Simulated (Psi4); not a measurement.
**CH4FGeN: single-point calculation (part 1 of 2)**

System: CH4FGeN.
Method: BP86/def2-SVP, UKS (Psi4 1.11).

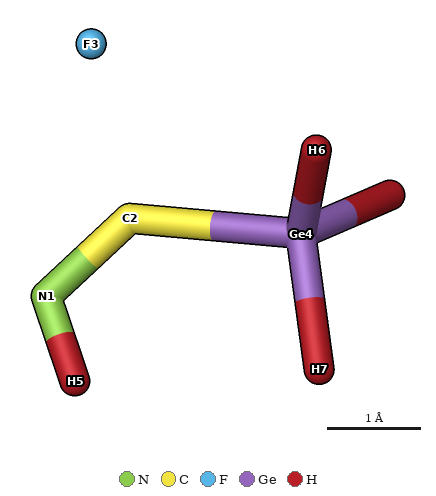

Fig. 1: The structure (stick view, seen at a tilt; atoms are numbered from 1 in the order of the input). Sticks mark near contacts. Bond lengths as drawn: C–Ge 1.98 Å, C–N 1.25 Å, Ge–H 1.53 Å and H–N 1.02 Å.

## Input (calc.py)
```python
import psi4

psi4.set_memory(1600000000)
psi4.set_num_threads(1)
psi4.set_output_file('run.log', False)

geom = psi4.geometry("""
0 1
N      3.36605954     0.56598242    -1.90284838
C      1.49938808     0.19748583    -0.51560043
F      2.14937449    -0.24018419     3.21706975
Ge    -2.14400389    -0.05025727    -1.31136411
H      2.83939287     0.76081319    -3.73852834
H     -3.55430650     2.04866154     0.09799364
H     -2.38929034     0.28120070    -4.18072425
H     -3.10927600    -2.65014247    -0.48139639
units bohr
symmetry c1
""")

psi4.set_options({
    'reference': 'uks',
    'guess_mix': True,
})

psi4.set_options({'reference': 'uhf', 'stability_analysis': 'follow', 'max_attempts': 5})
psi4.energy('scf/def2-SVP')
psi4.set_options({'reference': 'uks', 'stability_analysis': 'none', 'guess': 'read', 'guess_mix': False})

result, w = psi4.energy('bp86/def2-SVP', molecule=geom, return_wfn=True)
print(f'total energy {result:.8f} hartree = {result * 27.211386:.5f} eV')
```

Launched with:
```bash
python calc.py
```

## Output
```
:21:51:44,15 INFO     [psi4.driver.driver:534] Return energy(): -2268.894264986553
:21:51:44,40 INFO     [psi4.driver.task_planner:259] PLANNING Atomic:  keywords={'GUESS': 'READ', 'GUESS_MIX': 0, 'SCF__INTS_TOLERANCE': 1e-12, 'MAX_ATTEMPTS': 5, 'REFERENCE': 'UKS', 'STABILITY_ANALYSIS': 'NONE', 'function_kwargs': {}}
:21:51:44,43 INFO     [psi4.driver.driver:531] Compute energy(): method=bp86, basis=def2-svp, molecule=default, nre=238.08480973237792
:21:51:52,81 INFO     [psi4.driver.driver:534] Return energy(): -2271.855288333244

    h
    h
    h

    -----------------------------------------------------------------------

    Memory:     1.5 GiB
    Threads:    1
                ecpint, einsums, f̶o̶r̶t̶e̶, gauxc, gcp, g̶d̶m̶a̶, geometric, g̶p̶u̶_̶d̶f̶c̶c̶,
                i̶n̶t̶e̶g̶r̶a̶t̶o̶r̶x̶x̶, i̶p̶i̶, libefp, m̶d̶i̶, m̶p̶2̶d̶, m̶r̶c̶c̶, ooo,
                o̶p̶e̶n̶f̶e̶r̶m̶i̶o̶n̶p̶s̶i̶4̶, pcmsolver, p̶s̶i̶4̶f̶o̶c̶k̶c̶i̶, p̶s̶i̶x̶a̶s̶,
                p̶y̶e̶i̶n̶s̶u̶m̶s̶, r̶e̶s̶p̶, s̶i̶m̶i̶n̶t̶, s̶n̶s̶m̶p̶2̶,
                v̶2̶r̶d̶m̶_̶c̶a̶s̶s̶c̶f̶

   => Loading Basis Set <=

    Name: DEF2-SVP
    Role: ORBITAL
    Keyword: BASIS

         ---------------------------------------------------------
                                   SCF
                              UHF Reference
                        1 Threads,   1525 MiB Core
         ---------------------------------------------------------

  ==> Geometry <==

    Molecular point group: c1
    Full point group: C1

    Geometry (in Bohr), charge = 0, multiplicity = 1:

       Center              X                  Y                   Z               Mass
    ------------   -----------------  -----------------  -----------------  -----------------
         N            3.844180576335     0.545965893069    -1.276443584271    14.003074004430
         C            1.977509116335     0.177469303069     0.110804365729    12.000000000000
         F            2.627495526335    -0.260200716931     3.843474545729    18.998403162730
         GE          -1.665882853665    -0.070273796931    -0.684959314271    73.921177761000
         H            3.317513906335     0.740796663069    -3.112123544271     1.007825032230
         H           -3.076185463665     2.028645013069     0.724398435729     1.007825032230
         H           -1.911169303665     0.261184173069    -3.554319454271     1.007825032230
         H           -2.631154963665    -2.670158996931     0.145008405729     1.007825032230

  Running in c1 symmetry.

  Rotational constants: A =      0.22517  B =      0.08081  C =      0.06084 [cm^-1]
  Rotational constants: A =   6750.30358  B =   2422.52305  C =   1823.79663 [MHz]
  Nuclear repulsion =  238.084809732377920

  Charge       = 0
  Multiplicity = 1
  Electrons    = 58
  Nalpha       = 29
  Nbeta        = 29

  ==> Algorithm <==

  SCF Algorithm Type is DF.
  DIIS enabled.
  MOM disabled.
  Fractional occupation disabled.
  Guess Type is SAD.
  Energy threshold   = 1.00e-06
  Density threshold  = 1.00e-06
  Integral threshold = 1.00e-12

  ==> Primary Basis <==

  Basis Set: DEF2-SVP
    Blend: DEF2-SVP
    Number of shells: 42
    Number of basis functions: 94
    Number of Cartesian functions: 100
    Spherical Harmonics?: true
    Max angular momentum: 2

   => Loading Basis Set <=

    Name: (DEF2-SVP AUX)
    Role: JKFIT
    Keyword: DF_BASIS_SCF

  ==> Integral Setup <==

  DFHelper Memory: AOs need 0.040 GiB; user supplied 1.118 GiB.
  SCF_SUBTYPE=INCORE selected. In-core MEM_DF algorithm will be used.
  Using in-core AOs.

  ==> MemDFJK: Density-Fitted J/K Matrices <==

    J tasked:                   Yes
    K tasked:                   Yes
    wK tasked:                   No
    Memory [MiB]:              1144
    Algorithm:                 Core
    Schwarz Cutoff:           1E-12
    Mask sparsity (%):       3.9611
    Fitting Condition:        1E-10

   => Auxiliary Basis Set <=

  Basis Set: (DEF2-SVP AUX)
    Blend: DEF2-UNIVERSAL-JKFIT
    Number of shells: 159
    Number of basis functions: 567
    Number of Cartesian functions: 726
    Spherical Harmonics?: true
    Max angular momentum: 5

  Minimum eigenvalue in the overlap matrix is 4.8611263563E-03.
  Reciprocal condition number of the overlap matrix is 1.0572479564E-03.
    Using symmetric orthogonalization.

  ==> Pre-Iterations <==

  SCF Guess: Superposition of Atomic Densities via on-the-fly atomic UHF (no occupation information).

   -------------------------
    Irrep   Nso     Nmo
   -------------------------
     A         94      94
   -------------------------
    Total      94      94
   -------------------------

  ==> Iterations <==

                           Total Energy        Delta E     RMS |[F,P]|

   @DF-UHF iter SAD: -2263.87707111908503   -2.26388e+03   0.00000e+00
  Mixing beta HOMO/LUMO orbitals (29,30)
   @DF-UHF iter   1: -2267.63819157932448   -3.76112e+00   2.30589e-02 DIIS/ADIIS
   @DF-UHF iter   2: -2267.87241653167439   -2.34225e-01   2.09397e-02 DIIS/ADIIS
   @DF-UHF iter   3: -2268.39119678078259   -5.18780e-01   1.39097e-02 DIIS/ADIIS
   @DF-UHF iter   4: -2268.85155061680325   -4.60354e-01   1.44078e-03 DIIS/ADIIS
   @DF-UHF iter   5: -2268.86822780207876   -1.66772e-02   8.61682e-04 DIIS/ADIIS
   @DF-UHF iter   6: -2268.87669056926279   -8.46277e-03   4.86480e-04 DIIS/ADIIS
   @DF-UHF iter   7: -2268.88198449081983   -5.29392e-03   3.11638e-04 DIIS/ADIIS
   @DF-UHF iter   8: -2268.88549273063563   -3.50824e-03   2.17202e-04 DIIS/ADIIS
   @DF-UHF iter   9: -2268.88737765686210   -1.88493e-03   1.89439e-04 DIIS/ADIIS
   @DF-UHF iter  10: -2268.88853533516340   -1.15768e-03   1.65492e-04 DIIS/ADIIS
   @DF-UHF iter  11: -2268.88982427307428   -1.28894e-03   1.60960e-04 DIIS/ADIIS
   @DF-UHF iter  12: -2268.89137016409086   -1.54589e-03   1.37640e-04 DIIS/ADIIS
   @DF-UHF iter  13: -2268.89329913086885   -1.92897e-03   7.09652e-05 DIIS
   @DF-UHF iter  14: -2268.89339199857568   -9.28677e-05   6.74889e-05 DIIS
   @DF-UHF iter  15: -2268.89366771128425   -2.75713e-04   4.26126e-05 DIIS
   @DF-UHF iter  16: -2268.89368880962365   -2.10983e-05   4.98238e-05 DIIS
   @DF-UHF iter  17: -2268.89379637502725   -1.07565e-04   3.95933e-05 DIIS
   @DF-UHF iter  18: -2268.89397297509367   -1.76600e-04   3.38982e-05 DIIS
   @DF-UHF iter  19: -2268.89418666303800   -2.13688e-04   2.34377e-05 DIIS
   @DF-UHF iter  20: -2268.89425683400850   -7.01710e-05   1.02861e-05 DIIS
   @DF-UHF iter  21: -2268.89426435267433   -7.51867e-06   5.01069e-06 DIIS
   @DF-UHF iter  22: -2268.89426478088308   -4.28209e-07   2.51848e-06 DIIS
   @DF-UHF iter  23: -2268.89426498655303   -2.05670e-07   8.56506e-07 DIIS
  Energy and wave function converged.

    Wavefunction stable under totally symmetric rotations.
    Lowest totally symmetric eigenvalue: 0.041378
    Lowest UHF->UHF stability eigenvalues:
       A 0.041378

    Stability analysis over.

  ==> Post-Iterations <==

   @Spin Contamination Metric:   6.332279372E-01
   @S^2 Expected:                0.000000000E+00
   @S^2 Observed:                6.332279372E-01
   @S   Expected:                0.000000000E+00
   @S   Observed:                0.000000000E+00

    Orbital Energies [Eh]
    ---------------------

    Alpha Occupied:

       1A   -405.236106     2A    -52.163586     3A    -46.265105
       4A    -46.264462     5A    -46.264381     6A    -26.258233
       7A    -15.597256     8A    -11.350040     9A     -7.220757
      10A     -5.200194    11A     -5.197876    12A     -5.197762
      13A     -1.674664    14A     -1.672178    15A     -1.671961
      16A     -1.668346    17A     -1.668226    18A     -1.399333
      19A     -1.237296    20A     -0.836486    21A     -0.767431
      22A     -0.621648    23A     -0.598459    24A     -0.587971
      25A     -0.564382    26A     -0.521174    27A     -0.501643
      28A     -0.468068    29A     -0.364213

    Alpha Virtual:

      30A      0.108764    31A      0.114608    32A      0.128522
      33A      0.167083    34A      0.193613    35A      0.206914
      36A      0.221720    37A      0.308001    38A      0.393197
      39A      0.412838    40A      0.440484    41A      0.521960
      42A      0.551097    43A      0.601613    44A      0.610853
      45A      0.636669    46A      0.672015    47A      0.756521
      48A      0.768280    49A      0.844878    50A      0.871058
      51A      0.930955    52A      1.022074    53A      1.047972
      54A      1.056583    55A      1.091609    56A      1.117077
      57A      1.223633    58A      1.318179    59A      1.508870
      60A      1.511738    61A      1.570966    62A      1.582389
      63A      1.596384    64A      1.647364    65A      1.732234
      66A      1.791533    67A      1.843578    68A      1.851193
      69A      1.952544    70A      1.958621    71A      2.036862
      72A      2.071680    73A      2.109489    74A      2.159200
      75A      2.174024    76A      2.174441    77A      2.269781
      78A      2.468650    79A      2.568025    80A      2.798808
      81A      2.860867    82A      2.861442    83A      2.951274
      84A      3.057386    85A      3.066856    86A      3.079445
      87A      3.151082    88A      3.453449    89A      3.506401
      90A      3.508831    91A      3.547188    92A      3.589611
      93A      3.626815    94A      3.691907

    Beta Occupied:

       1A   -405.235861     2A    -52.163312     3A    -46.264633
       4A    -46.264303     5A    -46.264276     6A    -26.296142
       7A    -15.605482     8A    -11.328118     9A     -7.220012
      10A     -5.198763    11A     -5.197761    12A     -5.197467
      13A     -1.673808    14A     -1.671675    15A     -1.671099
      16A     -1.668063    17A     -1.667901    18A     -1.529096
      19A     -1.243443    20A     -0.810329    21A     -0.754866
      22A     -0.708048    23A     -0.633253    24A     -0.631980
      25A     -0.588719    26A     -0.523027    27A     -0.513519
      28A     -0.488120    29A     -0.475364

    Beta Virtual:

      30A      0.100311    31A      0.109333    32A      0.132758
      33A      0.171759    34A      0.210659    35A      0.212539
      36A      0.244988    37A      0.310772    38A      0.398195
      39A      0.413622    40A      0.445952    41A      0.546826
      42A      0.568190    43A      0.614961    44A      0.615147
      45A      0.648353    46A      0.682092    47A      0.781695
      48A      0.786057    49A      0.859058    50A      0.890031
      51A      0.949325    52A      1.021266    53A      1.025681
      54A      1.071443    55A      1.094499    56A      1.107154
      57A      1.220370    58A      1.317757    59A      1.439651
      60A      1.500136    61A      1.543289    62A      1.582356
      63A      1.597563    64A      1.631131    65A      1.737078
      66A      1.793860    67A      1.852519    68A      1.865705
      69A      1.956243    70A      1.982944    71A      2.030574
      72A      2.092370    73A      2.119517    74A      2.157235
      75A      2.178660    76A      2.188132    77A      2.265976
      78A      2.474854    79A      2.583897    80A      2.796658
      81A      2.850305    82A      2.861498    83A      2.953239
      84A      3.058365    85A      3.067650    86A      3.069882
      87A      3.150867    88A      3.430292    89A      3.455063
      90A      3.490745    91A      3.494783    92A      3.500447
      93A      3.544193    94A      3.693043

    Final Occupation by Irrep:
              A
    DOCC [    29 ]
    SOCC [     0 ]
    NA   [    29 ]
    NB   [    29 ]

  @DF-UHF Final Energy: -2268.89426498655303

   => Energetics <=

    Nuclear Repulsion Energy =            238.0848097323779200
    One-Electron Energy =               -3635.4306923051999547
    Two-Electron Energy =                1128.4516175862690943
    Total Energy =                      -2268.8942649865530257

  UHF NO Occupations:
  HONO-2 :   27  A 1.9983756
  HONO-1 :   28  A 1.9595815
  HONO-0 :   29  A 1.6732028
  LUNO+0 :   30  A 0.3267972
  LUNO+1 :   31  A 0.0404185
  LUNO+2 :   32  A 0.0016244
  LUNO+3 :   33  A 0.0006100

Computation Completed

Properties will be evaluated at   0.000000,   0.000000,   0.000000 [a0]

Properties computed using the SCF density matrix

 Multipole Moments:

 ------------------------------------------------------------------------------------
     Multipole            Electronic (a.u.)      Nuclear  (a.u.)        Total (a.u.)
 ------------------------------------------------------------------------------------
```

Run time: the Psi4 run behind this (8 atoms in its input) took 15 s of wall time on one thread of Intel Xeon Platinum 8259CL (Skylake/Cascade Lake). The host was shared with other jobs, which can slow a run.
